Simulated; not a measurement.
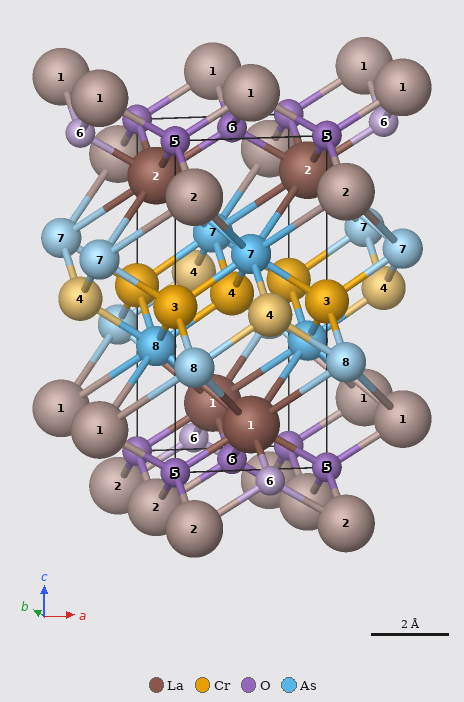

Fig. 1: The structure as given in the input (ball-and-stick view of the cell of the calculation, seen slightly off an axis; neighbours outside the cell are drawn fainter; atoms are numbered from 1 in the order of the input). An atom can appear more than once, as a periodic image.

## Single-point calculation, with input and output: LaCrAsO

System: LaCrAsO (P4/nmm, 8 atoms in the cell).
Method: DFT, PBE, plane waves, PAW.

The structure was built on a prototype by a generator; it need not be a known phase.

## The input
```yaml
crystal:
  lattice:
    - [4.1131255404, 0.0, 0.0]
    - [0.0, 4.1131255404, 0.0]
    - [0.0, 0.0, 8.8166957547]
  atoms:
    - { symbol: La, position: [0.5, 0.0, 0.1369444435] }
    - { symbol: La, position: [0.0, 0.5, 0.8630555565] }
    - { symbol: Cr, position: [0.0, 0.0, 0.5], spin: 2.4 }
    - { symbol: Cr, position: [0.5, 0.5, 0.5], spin: 2.4 }
    - { symbol: O, position: [0.0, 0.0, 0.0] }
    - { symbol: O, position: [0.5, 0.5, 0.0] }
    - { symbol: As, position: [0.5, 0.0, 0.6508700712] }
    - { symbol: As, position: [0.0, 0.5, 0.3491299288] }
basis:
  ecutwfc: 420
kpoints:
  mp_grid: { grid: [8, 8, 4] }
hamiltonian:
  xc: pbe
scf:
  occupations: { method: fixed }
  lower_state_search: "off"
  max_iter: 50
output:
  forces: true
  eigenvalues: true
  stress: true
magnetization:
  spin_polarized: true
```

Launch command:
```bash
dft run input.yaml --threads 8 --pin off --max-ram 14336MiB --backend cpu --events-out ev --progress --plain --runs-dir out
```

## What the program printed
```
Error: inconsistent input (scf.occupations.method, magnetization): a σ = 0 step fill (method: fixed, or a smearing width below the step floor) with no hard lock on the total moment puts the same N_el/2 bands in each spin channel, which gives a total moment of zero, but the starting moments sum to +4.8000 μB; make the starting moments (crystal.atoms[].spin / magnetization.per_species / magnetization.initial_magnetization) sum to zero, or set magnetization.spin_locking.lock_magnetization: hard with an even integer magnetization.initial_magnetization, or use a smearing method with a finite width, such as fermi_dirac
```

## What the run reported

```csv
quantity,value
outcome,refused by the program
space group (tolerance 0.01 Å),P4/nmm (129)
hardware,"8 threads of Arm Neoverse V1, 24 GiB of memory available, shared host"
```

## Diagnosis

The input was spoiled on purpose: fixed occupations whatever the gap (`scf.occupations`). Fixed occupations are valid only where a gap stays open. The program refused the input: “inconsistent input (scf.occupations.method, magnetization): a σ = 0 step fill (method: fixed, or a smearing width below the step floor) with no hard lock on the total moment puts the same N_el/2 bands in each spin channel, which gives a total moment of zero, but the starting moments sum to +4.8000 μB …”

The run behind this (8 atoms in its input) lasted 0.06 s of wall time on 8 threads of Arm Neoverse V1. The machine was shared with other jobs. The program was a development build.
